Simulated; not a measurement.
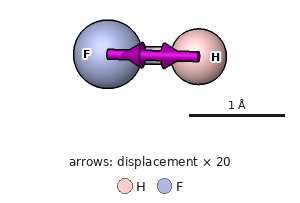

This is a relaxation of HF. The starting structure is drawn; purple arrows show the displacements, 20 times their true length. The two geometries are superimposed by the best rigid fit.

The picture is a ball-and-stick view, seen at a tilt.

It is one of the separated reactants of a reaction.

Computed with RKS PBE0-D4/def2-TZVP. Settings: force threshold 0.005 eV/Å; at most 200 steps.

What did the optimiser do to the structure, and how much energy did it gain?

Over 4 geometry steps the energy falls by 0.188 eV. Largest force component: 2.9 eV/Å at the start, 0.00065 eV/Å at the end. The largest moves after the best rigid fit, 0.044 Å, are those of H and F atoms. Largest moves by element: H 0.044 Å, F 0.044 Å. Some distances before and after: F–H 1.007 → 0.920 Å. The run took of the order of 1.3 core-seconds on a shared host.
